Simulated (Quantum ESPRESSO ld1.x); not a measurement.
Atomic calculation for Cf

- system: Cf, configuration typed as [Rn] 5f10 7s2.
- method: radial all-electron Kohn-Sham run of Quantum ESPRESSO ld1.x with rel=1, lsd=1, dft='SLA-VWN' as typed

**Input file**
```
 &input
    zed=98.0,
    iswitch=1,
    rel=1,
    lsd=1,
    dft='SLA-VWN',
    config='[Rn] 5f10 7s2',
    verbosity='high',
    dx=0.2,
    prefix='ld1',
    max_out_wfc=37,
    file_charge='ld1.rho',
 /
```

Command:
```bash
OMP_NUM_THREADS=1 ld1.x < ld1.in > ld1.out
```

**Output**
```
     Program LD1 v.7.5 starts

     --------------------------- All-electron run ----------------------------

     scalar relativistic calculation

     atomic number is 98.00
     dft =SLA-VWN   lsd =1 sic =0 latt =0  beta=0.20 tr2=1.0E-14
     Exchange-correlation= SLA-VWN
                           (   1   2   0   0   0   0   0)
     mesh =  87 r(mesh) = 100.99111 a.u. xmin = -8.00 dx = 0.20000
     1 Ry =  13.60569312 eV, c = 137.03599908

     n l     nl                  e(Ry)          e(Ha)          e(eV)
     1 0     1S 1( 1.00)   -9978.615415061   -4989.307707530-135765.9791297
     2 0     2S 1( 1.00)   -1913.185990956    -956.592995478 -26030.2214802
     2 1     2P 1( 3.00)   -1549.378418502    -774.689209251 -21080.3672935
     3 0     3S 1( 1.00)    -493.260781487    -246.630390743  -6711.1548225
     3 1     3P 1( 3.00)    -393.592812166    -196.796406083  -5355.1030178
     4 0     4S 1( 1.00)    -130.410280539     -65.205140269  -1774.3222571
     4 1     4P 1( 3.00)     -97.850973019     -48.925486510  -1331.3303107
     3 2     3D 1( 5.00)    -316.258511573    -158.129255786  -4302.9162560
     5 0     5S 1( 1.00)     -29.903584872     -14.951792436   -406.8589990
     5 1     5P 1( 3.00)     -19.461731000      -9.730865500   -264.7903396
     4 2     4D 1( 5.00)     -68.266296115     -34.133148058   -928.8102756
     6 0     6S 1( 1.00)      -4.287364973      -2.143682486    -58.3325721
     5 2     5D 1( 5.00)      -9.386844490      -4.693422245   -127.7145255
     4 3     4F 1( 7.00)     -38.059685730     -19.029842865   -517.8284044
     6 1     6P 1( 3.00)      -1.853376493      -0.926688246    -25.2164718
     5 3     5F 1( 7.00)      -0.353006273      -0.176503137     -4.8028950
     7 0     7S 1( 1.00)      -0.317477225      -0.158738613     -4.3194977
     1 0     1S 2( 1.00)   -9978.615484252   -4989.307742126-135765.9800711
     2 0     2S 2( 1.00)   -1913.183719054    -956.591859527 -26030.1905694
     2 1     2P 2( 3.00)   -1549.376232476    -774.688116238 -21080.3375511
     3 0     3S 2( 1.00)    -493.225287971    -246.612643986  -6710.6719086
     3 1     3P 2( 3.00)    -393.555655460    -196.777827730  -5354.5974750
     4 0     4S 2( 1.00)    -130.383273952     -65.191636976  -1773.9548138
     4 1     4P 2( 3.00)     -97.825634401     -48.912817200  -1330.9855612
     3 2     3D 2( 5.00)    -316.228148801    -158.114074400  -4302.5031494
     5 0     5S 2( 1.00)     -29.790718710     -14.895359355   -405.3233767
     5 1     5P 2( 3.00)     -19.321228798      -9.660614399   -262.8787098
     4 2     4D 2( 5.00)     -68.238311750     -34.119155875   -928.4295289
     6 0     6S 2( 1.00)      -4.141588864      -2.070794432    -56.3491871
     5 2     5D 2( 5.00)      -9.225720244      -4.612860122   -125.5223185
     4 3     4F 2( 7.00)     -38.021296643     -19.010648321   -517.3060943
     6 1     6P 2( 3.00)      -1.749119207      -0.874559604    -23.7979792
     5 3     5F 2( 3.00)      -0.202052203      -0.101026102     -2.7490603
     7 0     7S 2( 1.00)      -0.302826919      -0.151413460     -4.1201701

     final scf error:  1.6E-15 reached in  37 iterations

     Etot =  -65859.297677 Ry,  -32929.648839 Ha, -896061.393492 eV
     Total magnetization:    4.00 Bohr mag.

     Ekin =   79706.586086 Ry,   39853.293043 Ha, 1084463.350164 eV
     Encl = -168789.842591 Ry,  -84394.921295 Ha,-2296502.800565 eV
     Eh   =   24251.314053 Ry,   12125.657027 Ha,  329955.936838 eV
     Exc  =   -1027.355226 Ry,    -513.677613 Ha,  -13977.879929 eV

     normalization and overlap integrals

     s(1S/1S) =  1.000002  <r> =   0.0124  <r2> =    0.0002  r(max) =   0.0068
     s(1S/2S) = -0.063705
     s(1S/3S) = -0.027406
     s(1S/4S) = -0.013817
     s(1S/5S) = -0.006924
     s(1S/6S) = -0.002973
     s(1S/7S) = -0.000844
     s(2S/2S) =  1.000002  <r> =   0.0519  <r2> =    0.0032  r(max) =   0.0414
     s(2S/3S) = -0.019053
     s(2S/4S) = -0.008879
     s(2S/5S) = -0.004423
     s(2S/6S) = -0.001897
     s(2S/7S) = -0.000538
     s(2P/2P) =  0.999994  <r> =   0.0494  <r2> =    0.0030  r(max) =   0.0414
     s(2P/3P) = -0.013930
     s(2P/4P) = -0.006203
     s(2P/5P) = -0.002989
     s(2P/6P) = -0.001119
     s(3S/3S) =  0.999873  <r> =   0.1344  <r2> =    0.0207  r(max) =   0.1374
     s(3S/4S) = -0.009502
     s(3S/5S) = -0.004205
     s(3S/6S) = -0.001826
     s(3S/7S) = -0.000519
     s(3P/3P) =  0.999919  <r> =   0.1402  <r2> =    0.0228  r(max) =   0.1374
     s(3P/4P) = -0.007667
     s(3P/5P) = -0.003207
     s(3P/6P) = -0.001212
     s(4S/4S) =  0.999867  <r> =   0.2892  <r2> =    0.0941  r(max) =   0.2503
     s(4S/5S) = -0.007689
     s(4S/6S) = -0.003076
     s(4S/7S) = -0.000892
     s(4P/4P) =  0.999797  <r> =   0.3146  <r2> =    0.1121  r(max) =   0.3058
     s(4P/5P) = -0.006689
     s(4P/6P) = -0.002202
     s(3D/3D) =  0.999976  <r> =   0.1278  <r2> =    0.0191  r(max) =   0.1125
     s(3D/4D) = -0.004925
     s(3D/5D) = -0.001807
     s(5S/5S) =  1.000291  <r> =   0.5899  <r2> =    0.3874  r(max) =   0.5571
     s(5S/6S) = -0.008412
     s(5S/7S) = -0.002249
     s(5P/5P) =  0.999895  <r> =   0.6674  <r2> =    0.4983  r(max) =   0.6805
     s(5P/6P) = -0.004487
     s(4D/4D) =  0.999902  <r> =   0.3249  <r2> =    0.1212  r(max) =   0.3058
     s(4D/5D) = -0.003898
     s(6S/6S) =  1.000118  <r> =   1.2923  <r2> =    1.8612  r(max) =   1.2399
     s(6S/7S) = -0.002731
     s(5D/5D) =  0.999860  <r> =   0.7734  <r2> =    0.6783  r(max) =   0.6805
     s(4F/4F) =  0.999995  <r> =   0.3152  <r2> =    0.1155  r(max) =   0.2503
     s(4F/5F) = -0.001271
     s(6P/6P) =  0.999941  <r> =   1.6448  <r2> =    3.0543  r(max) =   1.5144
     s(5F/5F) =  0.999981  <r> =   1.1923  <r2> =    1.7942  r(max) =   0.8311
     s(7S/7S) =  0.999995  <r> =   3.8129  <r2> =   16.5434  r(max) =   3.3704
     s(1S/1S) =  1.000002  <r> =   0.0124  <r2> =    0.0002  r(max) =   0.0068
     s(1S/2S) = -0.063705
     s(1S/3S) = -0.027407
     s(1S/4S) = -0.013816
     s(1S/5S) = -0.006936
     s(1S/6S) = -0.002951
     s(1S/7S) = -0.000819
     s(2S/2S) =  1.000002  <r> =   0.0519  <r2> =    0.0032  r(max) =   0.0414
     s(2S/3S) = -0.019054
     s(2S/4S) = -0.008878
     s(2S/5S) = -0.004430
     s(2S/6S) = -0.001882
     s(2S/7S) = -0.000522
     s(2P/2P) =  0.999994  <r> =   0.0494  <r2> =    0.0030  r(max) =   0.0414
     s(2P/3P) = -0.013930
     s(2P/4P) = -0.006203
     s(2P/5P) = -0.002995
     s(2P/6P) = -0.001099
     s(3S/3S) =  0.999873  <r> =   0.1344  <r2> =    0.0207  r(max) =   0.1374
     s(3S/4S) = -0.009501
     s(3S/5S) = -0.004212
     s(3S/6S) = -0.001812
     s(3S/7S) = -0.000504
     s(3P/3P) =  0.999919  <r> =   0.1402  <r2> =    0.0228  r(max) =   0.1374
     s(3P/4P) = -0.007667
     s(3P/5P) = -0.003213
     s(3P/6P) = -0.001191
     s(4S/4S) =  0.999867  <r> =   0.2892  <r2> =    0.0941  r(max) =   0.2503
     s(4S/5S) = -0.007709
     s(4S/6S) = -0.003054
     s(4S/7S) = -0.000866
     s(4P/4P) =  0.999797  <r> =   0.3146  <r2> =    0.1121  r(max) =   0.3058
     s(4P/5P) = -0.006711
     s(4P/6P) = -0.002165
     s(3D/3D) =  0.999976  <r> =   0.1278  <r2> =    0.0191  r(max) =   0.1125
     s(3D/4D) = -0.004925
     s(3D/5D) = -0.001811
     s(5S/5S) =  1.000289  <r> =   0.5893  <r2> =    0.3865  r(max) =   0.5571
     s(5S/6S) = -0.008385
     s(5S/7S) = -0.002194
     s(5P/5P) =  0.999897  <r> =   0.6666  <r2> =    0.4971  r(max) =   0.6805
     s(5P/6P) = -0.004397
     s(4D/4D) =  0.999902  <r> =   0.3249  <r2> =    0.1212  r(max) =   0.3058
     s(4D/5D) = -0.003913
     s(6S/6S) =  1.000120  <r> =   1.2991  <r2> =    1.8819  r(max) =   1.2399
     s(6S/7S) = -0.002556
     s(5D/5D) =  0.999855  <r> =   0.7725  <r2> =    0.6770  r(max) =   0.6805
     s(4F/4F) =  0.999996  <r> =   0.3151  <r2> =    0.1154  r(max) =   0.2503
     s(4F/5F) = -0.001258
     s(6P/6P) =  0.999945  <r> =   1.6653  <r2> =    3.1361  r(max) =   1.5144
     s(5F/5F) =  0.999987  <r> =   1.2347  <r2> =    1.9818  r(max) =   0.8311
     s(7S/7S) =  1.000004  <r> =   3.8947  <r2> =   17.2672  r(max) =   3.3704

     ------------------------ End of All-electron run ------------------------
```

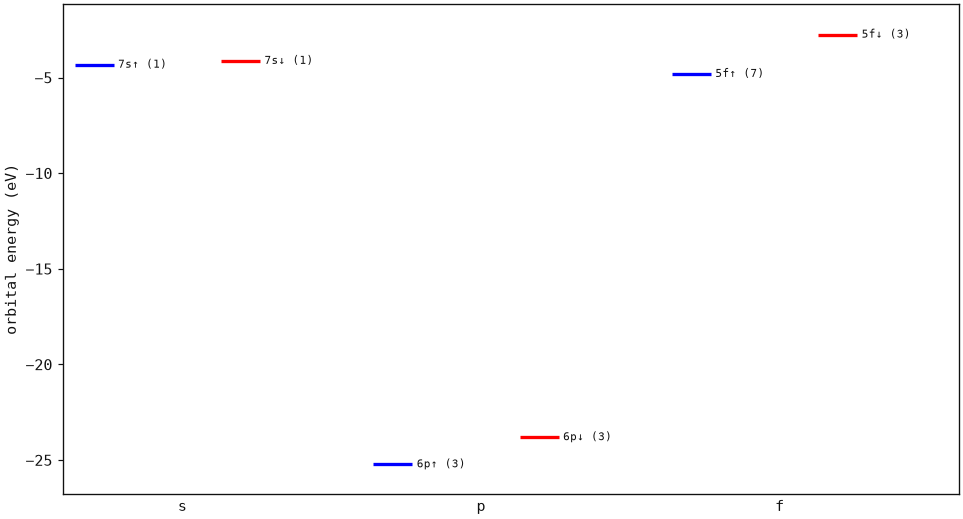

Fig. 1: The outer levels are drawn by angular momentum (occupations in brackets, up spins at the left of each column and down spins at the right). They are the filled levels of this odd run. The highest occupied level is 5f down at −2.75 eV. From the top down the occupied levels run 5f down (−2.75 eV), 7s down (−4.12 eV), 7s up (−4.32 eV), 5f up (−4.80 eV), 6p down (−23.8 eV), 6p up (−25.2 eV).

**What the run reported**

- outcome: converged
- total energy: −32929.6488 hartree
- kinetic energy: 39853.2930 hartree
- electron–nucleus energy: −84394.9213 hartree
- Hartree energy: 12125.6570 hartree
- exchange–correlation energy: −513.677613 hartree
- SCF iterations: 37
- hardware: 1 CPU thread, shared host
- wall time: 0.53 s

**What is odd here**

One thing in this input was made odd on purpose: mesh too coarse. The program ran to the end. Its total energy differs from that of the same run with the usual input (−32929.85399 hartree) by +0.21 hartree, so its numbers aren't those of the free atom or ion.

Quantum ESPRESSO was version 7.5.
